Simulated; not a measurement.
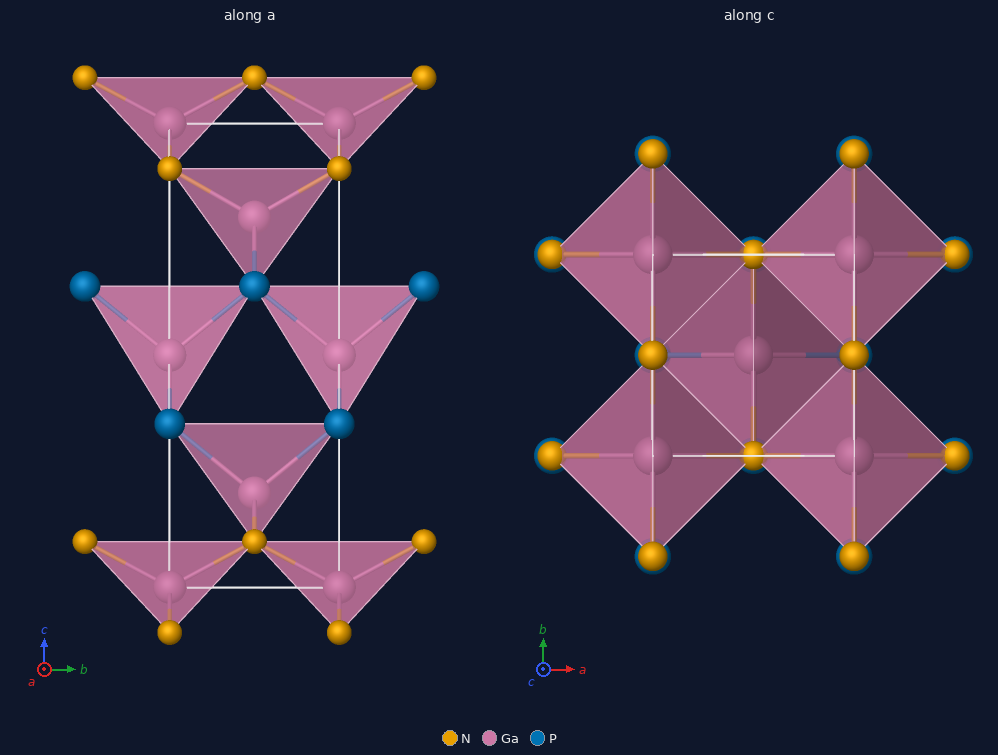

Figure: polyhedral view along the a axis and along the c axis. Lines trace the edges of the conventional unit cell. A few atoms beyond the faces are included.

Ga2PN, space group P-4m2 (No. 115), a = 3.55 Å, b = 3.55 Å, c = 9.72 Å, α = 90.00°, β = 90.00°, γ = 90.00°.

Theory: difference of finished runs, DFT, PBE with spin-orbit coupling, plane waves, PAW. Numerical settings: a 420 eV plane-wave basis.

How large a gap does the method give, if there is one?

Answer. A semiconductor at this level, with a gap of 0.57 eV.

The structure was taken from a structure type filled with these elements by a generator (whether the compound takes this form wasn't checked). Earlier steps of the study may have refined or changed the cell and positions. The program was used for an electronic-structure calculation on it.
